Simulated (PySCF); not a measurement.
# FeCl₅ (-2): ligand-field states

Aim: compute the ligand-field states of FeCl₅ (-2).

Computed with PySCF 2.14.0 and routines of our own; the level stands in each step. Atoms count from 0.

## 1. The starting structure

6 atoms, charge -2, states of the metal's open shell are computed; geometry from: model geometry, bond lengths from ionic radii.

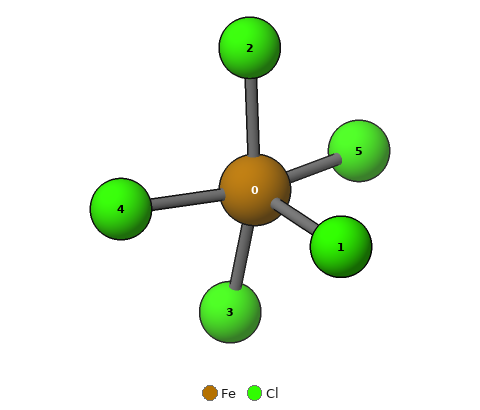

The starting geometry (iron orange, chlorine green); sticks join atoms by distance alone.

## 2. Ligand-field states: state-averaged CASSCF in water

The job: settings as JSON, then the geometry in Å.

```
{"job": {"kind": "lf", "basis": {"metal": "x2c-TZVPall", "ligand": "x2c-SVPall"}, "nevpt": true, "solvent": "water"}, "charge": -2, "metal": "Fe", "open_shell": "d5"}
Fe     0.000000     0.000000     0.000000
Cl     0.000000     0.000000     2.295000
Cl     2.260134     0.000000    -0.398523
Cl    -2.260134     0.000000    -0.398523
Cl     0.000000     2.260134    -0.398523
Cl    -0.000000    -2.260134    -0.398523
```

Level: state-averaged CASSCF of the metal d shell, SC-NEVPT2 on the averaged canonical orbitals, state-interaction spin-orbit coupling.

Launch:

```console
$ OMP_NUM_THREADS=1 python lf_run.py task.json out
```

This one command runs all jobs of the session in turn.

The log of the run:

```text
basis functions 138, electrons 113, active (5e, 5o)
stage 1: DIIS on the effective Fock matrix, level shift 0.30
cycle   1  E = -3567.9959694675  dE = -3.568e+03  max|g| = 3.800e+00
cycle   2  E = -3573.5257101069  dE = -5.530e+00  max|g| = 1.621e+00
cycle   3  E = -3575.1248657111  dE = -1.599e+00  max|g| = 1.040e+00
cycle   4  E = -3575.0821413194  dE =  4.272e-02  max|g| = 5.089e-01
cycle   5  E = -3575.2655760409  dE = -1.834e-01  max|g| = 2.734e-01
cycle   6  E = -3575.3664912714  dE = -1.009e-01  max|g| = 1.414e-01
cycle   7  E = -3575.3317731199  dE =  3.472e-02  max|g| = 1.444e-01
cycle   8  E = -3574.7709565833  dE =  5.608e-01  max|g| = 7.660e-01
cycle   9  E = -3572.5216314561  dE =  2.249e+00  max|g| = 1.690e+00
cycle  10  E = -3570.6000413441  dE =  1.922e+00  max|g| = 2.057e+00
cycle  11  E = -3569.6369433304  dE =  9.631e-01  max|g| = 2.359e+00
cycle  12  E = -3569.2221227699  dE =  4.148e-01  max|g| = 2.485e+00
cycle  13  E = -3569.0563685076  dE =  1.658e-01  max|g| = 2.535e+00
cycle  14  E = -3568.9909275478  dE =  6.544e-02  max|g| = 2.545e+00
cycle  15  E = -3568.9457926451  dE =  4.513e-02  max|g| = 2.549e+00
stage 2: quasi-Newton rotations from the point of smallest gradient
cycle  17  E = -3575.3692090275  dE = -2.718e-03  max|g| = 1.861e-01
cycle  18  E = -3575.3901658932  dE = -2.096e-02  max|g| = 1.578e-02
cycle  19  E = -3575.3904307640  dE = -2.649e-04  max|g| = 4.302e-03
cycle  20  E = -3575.3904569987  dE = -2.623e-05  max|g| = 4.291e-04
cycle  21  E = -3575.3904577828  dE = -7.840e-07  max|g| = 1.146e-04
cycle  22  E = -3575.3904578501  dE = -6.731e-08  max|g| = 2.441e-05
cycle  23  E = -3575.3904578524  dE = -2.275e-09  max|g| = 8.312e-06
converged average energy = -3575.3904578524

 mult deg   label        CASSCF/cm-1   NEVPT2/cm-1
   6   1   6A1                 0.0           0.0
   4   1   4A2             22454.6       12413.1
   4   2   4E              25133.9       16625.1
   2   2   2E              35719.5       22985.5
   2   1   2B2             35986.3       23643.7
   4   1   4B1             29059.0       23972.7
   4   2   4E              30644.2       26418.9
   2   1   2A2             37201.9       27266.9
   4   1   4A1             30453.2       27704.8
   4   1   4B2             31746.9       28531.1
   4   1   4A1             31241.0       28660.0
   2   1   2B2             38984.2       28989.7
   2   1   2B1             39048.3       29779.8
   4   1   4B1             37057.8       32006.7
   2   2   2E              40250.1       32515.6
   4   2   4E              37402.7       32650.1
   4   1   4B2             39212.0       33544.4
   4   1   4A1             38738.4       34149.5
   2   1   2A1             41654.3       34266.1
   2   2   2E              42811.6       35911.1
   2   2   2E              44189.1       35947.5
   4   2   4E              40194.3       37268.6
   2   1   2A1             47174.9       40447.2
   2   2   2E              49065.6       40671.9
   2   1   2B1             44453.9       40837.2
   2   1   2A2             48638.3       40847.5
   2   1   2A1             44268.0       40954.1
   2   1   2B2             46326.3       41593.9
   2   2   2E              50312.1       43522.7
   2   1   2B1             50027.8       43610.3
   2   1   2B1             51356.6       43818.6
   4   1   4A2             44414.4       43919.8
   2   1   2A1             53834.4       45360.3
   2   1   2A2             54095.8       46759.1
   4   2   4E              54439.6       47955.4
   2   1   2B2             54490.1       47965.7
   2   1   2A1             55433.0       48281.4
   4   1   4B2             54143.3       48635.0
   4   1   4B1             53821.4       49107.3
   2   2   2E              55175.1       49288.4
   2   1   2B1             54424.0       49864.1
   2   2   2E              58657.1       50387.6
   4   1   4A2             55381.8       50669.4
   2   1   2B2             57853.0       51935.7
   2   2   2E              55881.6       51951.3
   2   1   2A2             58500.9       54677.2
   2   2   2E              59262.7       54868.6
   4   2   4E              58156.0       55772.3
   2   1   2A1             65320.5       56280.4
   2   2   2F              61872.5       56604.4
   2   2   2E              61315.8       56715.3
   2   1   2A2             62612.6       56762.8
   2   1   2B2             63111.3       58894.1
   2   2   2E              64831.5       60201.6
   2   1   2B1             63247.0       60537.6
   2   1   2A2             63410.6       62480.1
   2   1   2B2             66342.4       64433.6
   2   1   2B2             75799.4       66679.7
   2   1   2A1             77331.9       67236.8
   2   2   2E              67118.4       67723.1

spin-orbit levels / cm-1
      0.00  x2  6A1 1.00
      1.56  x2  6A1 1.00
      4.69  x2  6A1 1.00
  12415.09  x2  4A2 1.00
  12428.56  x2  4A2 1.00
  16519.05  x2  4E 1.00
  16601.75  x2  4E 1.00
  16658.10  x2  4E 0.99
  16736.63  x2  4E 1.00
  22726.64  x2  2E 0.89 2B2 0.09
  23110.03  x2  2E 0.98
  23784.51  x2  2B2 0.88 2E 0.09
  23975.10  x2  4B1 0.99
  23977.98  x2  4B1 0.97
  26311.86  x2  4E 0.99
  26411.91  x2  4E 0.99
  26487.39  x2  4E 0.98
  26542.74  x2  4E 1.00
  27167.40  x2  2A2 0.90 4A1 0.05 4A1 0.04
  27698.95  x2  4A1 1.00
  27742.67  x2  4A1 0.95 2A2 0.04
  28479.00  x2  4B2 0.95 2B1 0.05
  28542.76  x2  4B2 1.00
  28665.76  x2  4A1 0.99
  28757.84  x2  4A1 0.94 2A2 0.06
  28995.33  x2  2B2 0.98
  29861.20  x2  2B1 0.94 4B2 0.05
  31989.87  x2  4B1 0.96
  32004.41  x2  4B1 0.96
  32420.66  x2  4E 0.99
```

Run time: 16 s. Hardware: 1 thread of Arm Neoverse V1, shared host; peak memory 0.34 GiB.

Key values:

```tsv
quantity	value
spin-orbit constant ζ	406 cm⁻¹
```

Powder susceptibility:

```tsv
T (K)	χT (cm³ K/mol)	μ(eff)
2	4.109	5.73
5	4.318	5.88
10	4.365	5.91
20	4.379	5.92
30	4.381	5.92
50	4.383	5.92
75	4.383	5.92
100	4.383	5.92
150	4.384	5.92
200	4.384	5.92
250	4.384	5.92
300	4.384	5.92
```

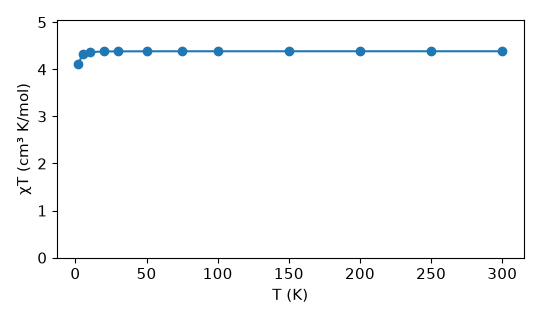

χT against temperature.

Orbitals, density, ELF and potential are computed afterwards from the orbital file.

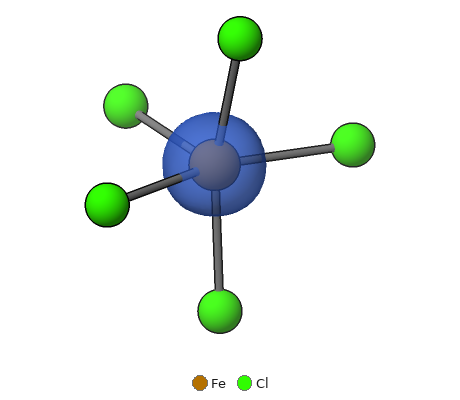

Spin density at ±0.4 e/Å³ (alpha excess blue, beta excess red).

In these pictures sticks join atoms by distance alone, so bonds to metals can be missing or extra.

## 3. Ligand-field states: state-averaged CASSCF (apical angle at 90°) in water

The job: settings as JSON, then the geometry in Å.

```
{"job": {"kind": "lf", "basis": {"metal": "x2c-TZVPall", "ligand": "x2c-SVPall"}, "nevpt": true, "solvent": "water", "reuse": true}, "charge": -2, "metal": "Fe", "open_shell": "d5"}
Fe     0.000000     0.000000     0.000000
Cl     0.000000     0.000000     2.295000
Cl     2.295000     0.000000     0.000000
Cl    -2.295000     0.000000     0.000000
Cl     0.000000     2.295000     0.000000
Cl    -0.000000    -2.295000     0.000000
```

Method: state-averaged CASSCF of the metal d shell, SC-NEVPT2 on the averaged canonical orbitals, state-interaction spin-orbit coupling.

The log of the run:

```text
basis functions 138, electrons 113, active (5e, 5o)
start from the orbitals of the previous structure
stage 1: DIIS on the effective Fock matrix, level shift 0.30
cycle   1  E = -3572.8640878405  dE = -3.573e+03  max|g| = 1.908e+00
cycle   2  E = -3574.6885115415  dE = -1.824e+00  max|g| = 4.792e-01
cycle   3  E = -3574.9196718807  dE = -2.312e-01  max|g| = 9.374e-01
cycle   4  E = -3575.2392954079  dE = -3.196e-01  max|g| = 1.527e-01
cycle   5  E = -3575.2395411698  dE = -2.458e-04  max|g| = 2.472e-01
cycle   6  E = -3574.9858192924  dE =  2.537e-01  max|g| = 5.351e-01
cycle   7  E = -3574.4169220238  dE =  5.689e-01  max|g| = 9.118e-01
cycle   8  E = -3573.8405776870  dE =  5.763e-01  max|g| = 1.213e+00
cycle   9  E = -3573.0934179986  dE =  7.472e-01  max|g| = 1.547e+00
cycle  10  E = -3571.9939457237  dE =  1.099e+00  max|g| = 1.798e+00
cycle  11  E = -3570.9738542188  dE =  1.020e+00  max|g| = 1.881e+00
cycle  12  E = -3570.2388204545  dE =  7.350e-01  max|g| = 2.155e+00
cycle  13  E = -3569.9757613207  dE =  2.631e-01  max|g| = 2.250e+00
cycle  14  E = -3570.1255657475  dE = -1.498e-01  max|g| = 2.219e+00
cycle  15  E = -3571.4488079508  dE = -1.323e+00  max|g| = 1.909e+00
stage 2: quasi-Newton rotations from the point of smallest gradient
cycle  17  E = -3575.3298522879  dE = -9.056e-02  max|g| = 1.929e-01
cycle  18  E = -3575.3549856099  dE = -2.513e-02  max|g| = 5.327e-02
cycle  19  E = -3575.3615490569  dE = -6.563e-03  max|g| = 2.474e-02
cycle  20  E = -3575.3623511048  dE = -8.020e-04  max|g| = 1.394e-02
cycle  21  E = -3575.3625081103  dE = -1.570e-04  max|g| = 1.162e-03
cycle  22  E = -3575.3625113567  dE = -3.246e-06  max|g| = 3.579e-04
cycle  23  E = -3575.3625118670  dE = -5.104e-07  max|g| = 8.711e-05
cycle  24  E = -3575.3625118893  dE = -2.229e-08  max|g| = 2.649e-05
cycle  25  E = -3575.3625118918  dE = -2.531e-09  max|g| = 8.719e-06
converged average energy = -3575.3625118918

 mult deg   label        CASSCF/cm-1   NEVPT2/cm-1
   6   1   6A1                 0.0           0.0
   4   1   4A2             21892.8       11767.8
   4   2   4E              23963.7       14421.8
   2   1   2B2             33836.0       18264.5
   2   2   2E              34184.9       19294.7
   4   2   4E              29738.2       23896.4
   4   1   4B1             28740.5       24000.3
   2   1   2A2             36492.8       26459.6
   4   1   4A1             30224.2       27519.2
   4   1   4B2             31574.7       27868.5
   4   1   4A1             30970.8       28312.9
   2   1   2B2             38629.2       28633.4
   2   1   2B1             38541.7       29060.7
   2   2   2E              39070.2       30026.5
   4   2   4E              37024.1       31951.8
   4   1   4B1             37106.1       32305.9
   4   1   4B2             39063.3       33030.8
   2   1   2A1             41238.9       33605.9
   2   2   2E              41791.7       33681.1
   4   1   4A1             38440.9       33887.6
   2   2   2E              44532.7       37404.3
   2   2   2E              47884.2       38458.3
   2   1   2B1             43717.5       38552.5
   4   2   4E              41315.7       39527.7
   2   1   2A1             46946.1       39921.5
   2   1   2A1             43902.9       40485.6
   2   1   2A2             48445.4       41011.8
   2   1   2B1             48908.6       41635.8
   2   1   2B2             46211.5       41650.1
   2   2   2E              49724.9       42036.2
   2   1   2A1             53009.6       44218.8
   4   1   4A2             44688.9       44254.0
   2   1   2B1             51227.5       44283.5
   2   1   2A2             53772.4       45854.3
   2   1   2B2             54101.6       47162.0
   4   1   4B1             52974.6       47680.6
   2   1   2A1             55168.7       47779.3
   2   2   2E              54355.5       48325.5
   4   2   4E              54768.1       48594.5
   4   1   4B2             53826.4       48721.6
   2   2   2E              57787.3       49413.7
   2   1   2B1             54666.4       50022.8
   4   1   4A2             55693.7       50995.7
   2   1   2B2             57685.8       51217.0
   2   2   2E              56514.5       52847.4
   2   1   2A2             58527.3       54754.1
   2   2   2E              61104.4       56081.6
   2   2   2E              59900.1       56085.7
   2   1   2A1             61601.5       56533.3
   2   1   2A2             62589.2       56620.7
   2   1   2A1             65091.8       56995.4
   4   2   4E              59475.0       57847.4
   2   1   2B1             62785.6       58265.5
   2   1   2B2             63089.8       58824.4
   2   1   2B1             63817.5       60329.2
   2   2   2E              65584.4       61226.2
   2   1   2A2             63410.3       62548.8
   2   1   2A1             77244.8       66806.4
   2   1   2B2             75759.7       66862.1
   2   1   2B2             68370.7       66891.0

spin-orbit levels / cm-1
      0.00  x2  6A1 1.00
      1.38  x2  6A1 1.00
      4.15  x2  6A1 1.00
  11762.84  x2  4A2 0.99
  11778.02  x2  4A2 0.99
  14316.68  x2  4E 1.00
  14402.68  x2  4E 0.99
  14434.26  x2  4E 0.98
  14531.13  x2  4E 0.99
  18246.41  x2  2B2 0.87 2E 0.11
  19263.53  x2  2E 0.88 2B2 0.11
  19452.19  x2  2E 0.99
  23744.59  x2  4E 0.91 4B1 0.09
  23830.48  x2  4E 0.86 4B1 0.14
  23887.05  x2  4E 0.58 4B1 0.42
  24050.91  x2  4E 0.99
  24065.48  x2  4B1 0.76 4E 0.23
  24080.76  x2  4B1 0.57 4E 0.43
  26384.48  x2  2A2 0.95 4A1 0.03
  27501.19  x2  4A1 0.99
  27547.75  x2  4A1 0.98
  27817.32  x2  4B2 0.95 2B1 0.05
  27878.73  x2  4B2 1.00
  28312.75  x2  4A1 0.99
  28389.70  x2  4A1 0.96 2A2 0.03
  28637.10  x2  2B2 0.98
  29139.41  x2  2B1 0.94 4B2 0.05
  29991.49  x2  2E 0.97
  30171.28  x2  2E 0.98
  31729.24  x2  4E 0.99
```

It took 13 s on 1 thread of Arm Neoverse V1, shared host; peak memory 0.35 GiB.

In short:

```tsv
quantity	value
spin-orbit constant ζ	407 cm⁻¹
```

Powder susceptibility:

```tsv
T (K)	χT (cm³ K/mol)	μ(eff)
2	4.151	5.76
20	4.379	5.92
100	4.383	5.92
300	4.383	5.92
```

## 4. Ligand-field states: state-averaged CASSCF (apical angle at 95°) in water

The job: settings as JSON, then the geometry in Å.

```
{"job": {"kind": "lf", "basis": {"metal": "x2c-TZVPall", "ligand": "x2c-SVPall"}, "nevpt": true, "solvent": "water", "reuse": true}, "charge": -2, "metal": "Fe", "open_shell": "d5"}
Fe     0.000000     0.000000     0.000000
Cl     0.000000     0.000000     2.295000
Cl     2.286267     0.000000    -0.200022
Cl    -2.286267     0.000000    -0.200022
Cl     0.000000     2.286267    -0.200022
Cl    -0.000000    -2.286267    -0.200022
```

With the program's defaults for keys left out, this is: state-averaged CASSCF of the metal d shell, SC-NEVPT2 on the averaged canonical orbitals, state-interaction spin-orbit coupling.

The log of the run:

```text
basis functions 138, electrons 113, active (5e, 5o)
start from the orbitals of the previous structure
stage 1: DIIS on the effective Fock matrix, level shift 0.30
cycle   1  E = -3574.5803861922  dE = -3.575e+03  max|g| = 1.046e+00
cycle   2  E = -3575.1347340484  dE = -5.543e-01  max|g| = 3.670e-01
cycle   3  E = -3575.2104240809  dE = -7.569e-02  max|g| = 5.134e-01
cycle   4  E = -3575.1871199424  dE =  2.330e-02  max|g| = 2.829e-01
cycle   5  E = -3575.2462800978  dE = -5.916e-02  max|g| = 1.951e-01
cycle   6  E = -3575.3310211656  dE = -8.474e-02  max|g| = 9.456e-02
cycle   7  E = -3575.2880783772  dE =  4.294e-02  max|g| = 1.802e-01
cycle   8  E = -3574.9848073250  dE =  3.033e-01  max|g| = 5.133e-01
cycle   9  E = -3574.3421918931  dE =  6.426e-01  max|g| = 8.836e-01
cycle  10  E = -3573.6215500058  dE =  7.206e-01  max|g| = 1.138e+00
cycle  11  E = -3572.8397826779  dE =  7.818e-01  max|g| = 1.594e+00
cycle  12  E = -3572.1281566274  dE =  7.116e-01  max|g| = 1.649e+00
cycle  13  E = -3571.5960626280  dE =  5.321e-01  max|g| = 1.728e+00
cycle  14  E = -3571.3151071336  dE =  2.810e-01  max|g| = 1.846e+00
cycle  15  E = -3571.1304918897  dE =  1.846e-01  max|g| = 1.929e+00
stage 2: quasi-Newton rotations from the point of smallest gradient
cycle  17  E = -3575.3727877908  dE = -4.177e-02  max|g| = 8.800e-02
cycle  18  E = -3575.3789276095  dE = -6.140e-03  max|g| = 3.635e-02
cycle  19  E = -3575.3815165696  dE = -2.589e-03  max|g| = 5.592e-03
cycle  20  E = -3575.3815948689  dE = -7.830e-05  max|g| = 2.230e-03
cycle  21  E = -3575.3816029053  dE = -8.036e-06  max|g| = 3.841e-04
cycle  22  E = -3575.3816039169  dE = -1.012e-06  max|g| = 1.118e-04
cycle  23  E = -3575.3816039721  dE = -5.521e-08  max|g| = 3.240e-05
cycle  24  E = -3575.3816039778  dE = -5.637e-09  max|g| = 1.151e-05
cycle  25  E = -3575.3816039780  dE = -2.569e-10  max|g| = 4.018e-06
converged average energy = -3575.3816039780

 mult deg   label        CASSCF/cm-1   NEVPT2/cm-1
   6   1   6A1                 0.0           0.0
   4   1   4A2             22139.7       12101.7
   4   2   4E              24463.8       15418.0
   2   1   2B2             34765.2       20832.7
   2   2   2E              34876.4       21143.9
   4   1   4B1             28865.4       23907.4
   4   2   4E              30199.9       25203.2
   2   1   2A2             36839.8       26899.0
   4   1   4A1             30364.6       27643.0
   4   1   4B2             31702.0       28300.5
   4   1   4A1             31154.3       28542.2
   2   1   2B2             38798.5       28844.2
   2   1   2B1             38795.0       29468.2
   2   2   2E              39628.4       31237.6
   4   1   4B1             37103.0       32197.3
   4   2   4E              37224.7       32333.5
   4   1   4B2             39189.9       33382.7
   2   1   2A1             41433.4       33929.0
   4   1   4A1             38626.4       34057.7
   2   2   2E              42291.2       34808.2
   2   2   2E              44387.3       36724.4
   4   2   4E              40824.6       38472.3
   2   2   2E              48438.1       39545.1
   2   1   2B1             44129.4       39855.7
   2   1   2A1             47081.9       40212.6
   2   1   2A1             44131.3       40777.9
   2   1   2A2             48531.5       40912.0
   2   1   2B2             46300.9       41682.7
   2   1   2B1             49441.6       42449.9
   2   2   2E              50020.6       42819.0
   2   1   2B1             51259.5       44044.1
   4   1   4A2             44618.5       44137.2
   2   1   2A1             53403.8       44728.6
   2   1   2A2             54009.1       46439.9
   2   1   2B2             54358.3       47662.0
   2   1   2A1             55335.3       48091.6
   4   2   4E              54654.1       48316.4
   4   1   4B1             53554.2       48611.1
   4   1   4B2             53981.3       48627.5
   2   2   2E              54839.2       48945.5
   2   2   2E              58262.8       49914.4
   2   1   2B1             54620.9       50052.6
   4   1   4A2             55607.1       50908.7
   2   1   2B2             57809.3       51677.0
   2   2   2E              56212.0       52467.0
   2   1   2A2             58571.3       54785.8
   2   2   2E              59635.6       55559.1
   2   2   2E              61282.7       56385.2
   2   1   2A1             65229.7       56733.2
   2   1   2A2             62676.2       56752.8
   2   1   2B1             62470.8       56868.4
   4   2   4E              59002.3       57050.9
   2   1   2A1             61821.3       57308.9
   2   1   2B2             63194.8       58923.4
   2   1   2B1             63599.7       60565.3
   2   2   2E              65356.5       60878.5
   2   1   2A2             63510.3       62632.8
   2   1   2B2             67554.1       65865.3
   2   1   2B2             75835.4       66829.7
   2   1   2A1             77405.3       67077.6

spin-orbit levels / cm-1
      0.00  x2  6A1 1.00
      1.47  x2  6A1 1.00
      4.41  x2  6A1 1.00
  12100.80  x2  4A2 1.00
  12114.76  x2  4A2 0.99
  15310.59  x2  4E 1.00
  15396.28  x2  4E 1.00
  15446.30  x2  4E 0.99
  15530.95  x2  4E 0.99
  20623.95  x2  2B2 0.56 2E 0.42
  21266.35  x2  2E 0.57 2B2 0.43
  21287.25  x2  2E 0.99
  23902.58  x2  4B1 0.99
  23903.43  x2  4B1 0.99
  25083.20  x2  4E 0.99
  25191.56  x2  4E 0.99
  25277.94  x2  4E 0.99
  25345.06  x2  4E 1.00
  26814.52  x2  2A2 0.93 4A1 0.04
  27633.11  x2  4A1 0.99
  27675.17  x2  4A1 0.97
  28245.63  x2  4B2 0.94 2B1 0.05
  28311.46  x2  4B2 1.00
  28545.61  x2  4A1 0.99
  28627.76  x2  4A1 0.95 2A2 0.04
  28849.86  x2  2B2 0.98
  29551.89  x2  2B1 0.93 4B2 0.06
  31189.21  x2  2E 0.98
  31356.32  x2  2E 0.98
  32107.61  x2  4E 0.97
```

It took 13 s on 1 thread of Arm Neoverse V1, shared host; peak memory 0.34 GiB.

Key values:

```tsv
quantity	value
spin-orbit constant ζ	407 cm⁻¹
```

Powder susceptibility:

```tsv
T (K)	χT (cm³ K/mol)	μ(eff)
2	4.130	5.75
20	4.379	5.92
100	4.383	5.92
300	4.383	5.92
```

(Continued in part 2 of 2.)
